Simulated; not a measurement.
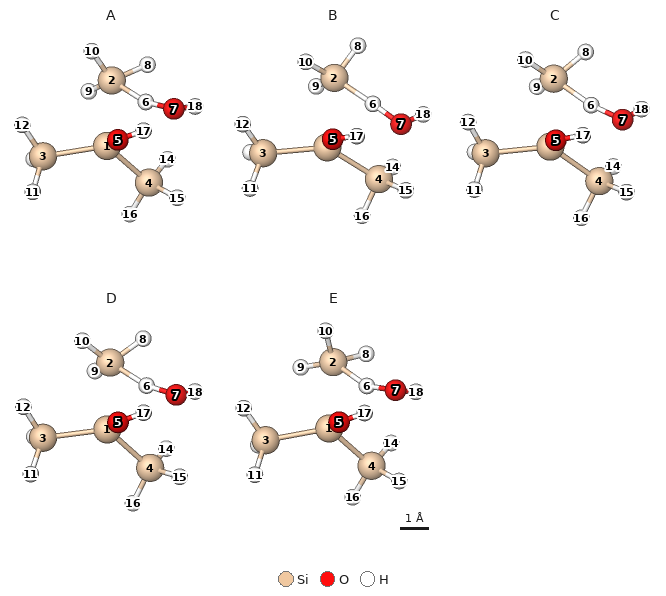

5 geometries from one constrained relaxation of Si4H12O2, in shuffled order. Style: ball-and-stick. Shown at a tilt.

The reaction that was planned forms Si1–O7, Si2–H6 and breaks Si1–Si2, H6–O7 (atoms numbered from 1 in input order).

Method: RKS PBE0-D4/def2-SVP. (held fixed: the distance between atoms 1 (Si) and 7 (O), the distance between atoms 2 (Si) and 6 (H), the distance between atoms 1 (Si) and 2 (Si), the distance between atoms 6 (H) and 7 (O), counting from 1; force threshold 0.04 eV/Å; at most 150 steps)

> Put them in the order of the run, from the start to the converged end.

B, C, D, A, E. They are steps 0, 3, 7, 13, 22, at +73.5 kJ/mol, +34.2 kJ/mol, +9.81 kJ/mol, +2.31 kJ/mol relative to the last. Over 19 accepted moves (22 points after the start) the energy falls by 73.5 kJ/mol. Largest force component left free by the constraints: 0.81 eV/Å at the start, 0.035 eV/Å at the end. The line search rejected the trial steps at points 9, 17, 19 of the run, counted from 0. The atom that moves furthest after the best rigid fit is an H atom (1.15 Å). By element the largest moves are H 1.15 Å, O 0.97 Å, Si 0.36 Å. Some distances before and after: O–Si 2.237 → 3.272 Å, H–Si 2.334 → 2.081 Å, H–Si 1.463 → 1.496 Å, H–O 0.955 → 0.980 Å. Bond angles that change, for instance: H–Si–H 126.0° → 99.3°, H–Si–H 120.4° → 143.5°, Si–Si–Si 137.9° → 118.5°. The run took about 23 s of wall time on a shared GPU.

Hardware used: one NVIDIA H100 GPU, with 4 threads of AMD EPYC 7R13. The host and GPU were shared, and the program was a development build.
